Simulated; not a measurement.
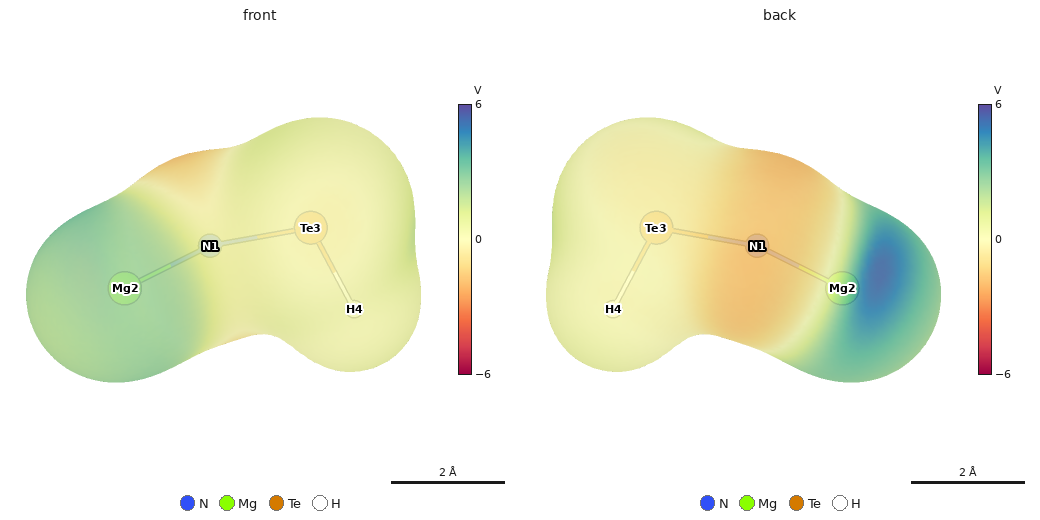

The picture shows: HMgNTe. The electrostatic potential painted on the density surface at 0.004 e/bohr³, seen from the front and from behind; red is negative and blue positive.

Geometry: PBE0-D4/def2-TZVP; core potentials replace the inner electrons of Te.

The calculation used an electronic-structure code, RKS PBE0-D4/def2-TZVPP.

Input file:

```
crystal:
  periodic: [false, false, false]
  atoms:
    - {symbol: N, position_ang: [0.024210, -0.153817, -0.035984]}
    - {symbol: Mg, position_ang: [1.063935, 1.117494, 0.978156]}
    - {symbol: Te, position_ang: [0.373964, -1.976382, -0.494472]}
    - {symbol: H, position_ang: [-0.322531, -2.806485, 0.806839]}
basis:
  gaussian: {orbitals: def2-TZVPP}
hamiltonian: {xc: pbe0, dispersion: d4}
output: {orbitals: {seedname: orbitals}}
```

Run with:

```sh
dft run in.yaml --threads 2 --pin off --events-out ev --progress --plain --max-ram 4352MiB
```

Question: Describe the electrostatic potential map.

Answer: The most negative region (about −1.8 V) lies over N1, the most positive (about +5.2 V) over Mg2. N1 is a likely acceptor of a hydrogen bond.

The PBE0-D4/def2-TZVPP run behind this (4 atoms in its input) took 1.6 s of wall time on 2 threads of Arm Neoverse V2. The host was shared with other jobs. The program was a development build.
